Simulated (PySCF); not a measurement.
# C6H13Si (doublet): what the fields show

Input file:

```
{"job": {"kind": "epr", "basis": "pcH-1"}, "charge": 0, "multiplicity": 2}
C     -2.562164    -0.675124     0.194831
C     -1.271519    -0.345754    -0.459063
C     -0.888751     1.071837    -0.706702
C      0.196415     1.464080     0.329540
Si     1.148085    -0.156492     0.675236
C      2.909014    -0.172476    -0.034784
C     -0.098872    -1.235181    -0.332914
H     -2.553172    -0.411060     1.261184
H     -2.775021    -1.740933     0.124168
H     -3.381000    -0.122141    -0.265956
H     -1.748888     1.741058    -0.654483
H     -0.449599     1.168630    -1.706195
H      0.805477     2.289056    -0.038211
H     -0.294237     1.816307     1.237082
H      1.145437    -0.520670     2.099813
H      2.919768     0.099595    -1.086176
H      3.544958     0.529308     0.494860
H      3.358015    -1.155929     0.057939
H      0.345731    -1.442472    -1.311166
H     -0.354824    -2.190961     0.117961
```

Run with:

```sh
OMP_NUM_THREADS=1 python probes_run.py task.json out
```

Geometry: GFN2-xTB.

Theory: UKS B3LYP, pcH-1 on C H Si, non-relativistic, mean-field spin-orbit, GIAO in PySCF 2.14.0, density-fitted response routines.

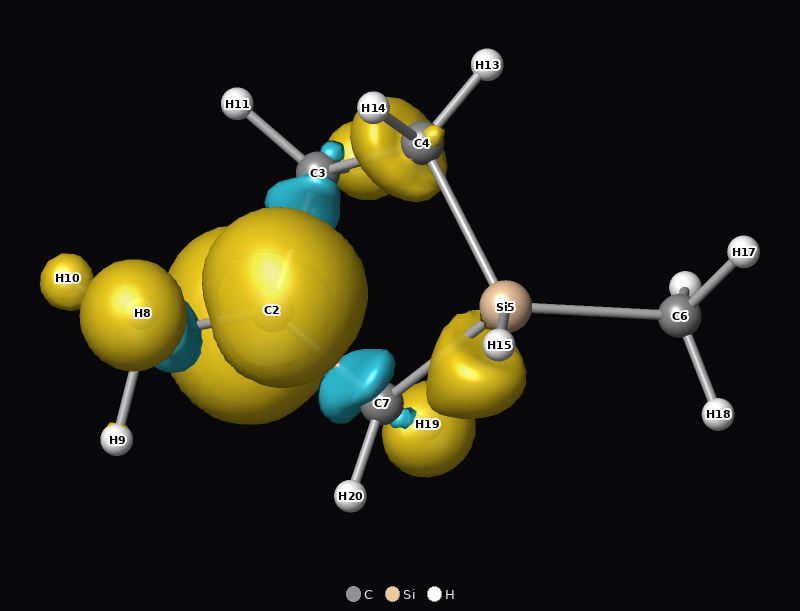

Figure 1. Isosurfaces of the spin density (α minus β) at +0.02 (yellow) and −0.02 e/Å³ (cyan), seen across its widest extent.

> Which atoms carry the spin?

The unpaired spin (1 electron) lies mostly on C2 (about 0.6), in electrons by Hirshfeld's partition.

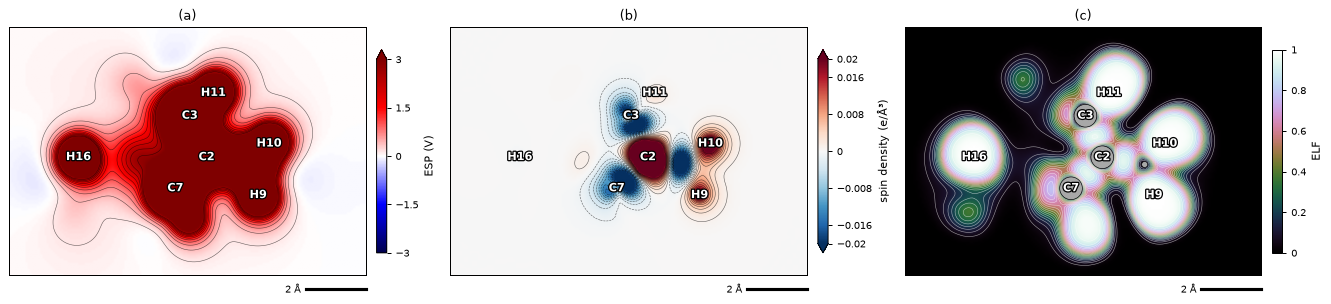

Figure 2. (a) electrostatic potential; (b) spin density; (c) ELF on the plane of atoms C2, C3 and H11. Grey discs cover the atomic cores in the ELF map.

> Interpret the plot.

Atoms in the plane: C and H.
C–C (1.48 Å): the ELF peaks at about 0.95 between the atoms (localised, covalent bonding).
C–H (1.09 Å): the ELF climbs to about 1 towards the hydrogen, as it does in any bond to H; an ordinary covalent bond to hydrogen.

The potential has no marked negative region in this plane.

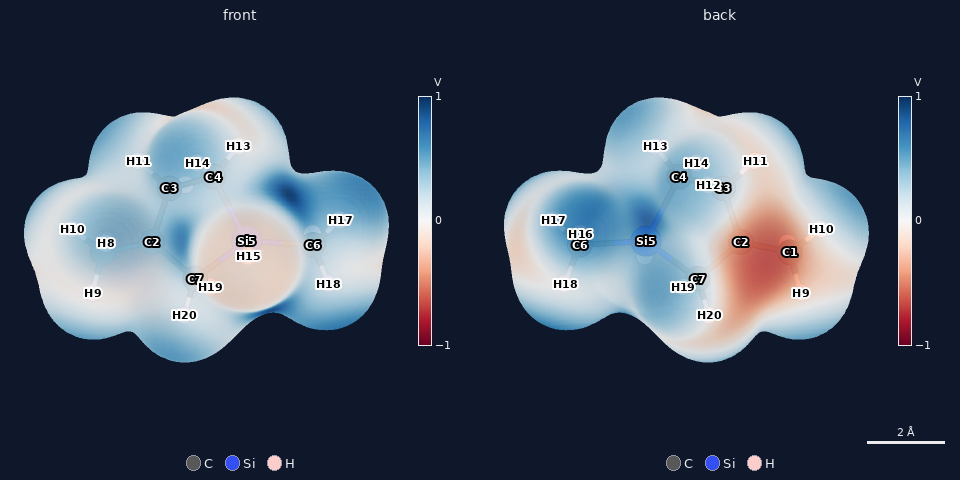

Figure 3. The molecular electrostatic potential painted on the density surface at 0.002 e/bohr³, seen from the front and from behind; red is negative and blue positive.

> Where is the surface potential most negative and most positive?

The most negative region (about −0.6 V) lies over C2, the most positive (about +0.9 V) over Si5.

Cost: the PySCF run behind this (20 atoms in its input) took 87 s (wall time) on one thread of Arm Neoverse V2, with a peak memory of 0.97 GiB. The host was shared with other jobs.
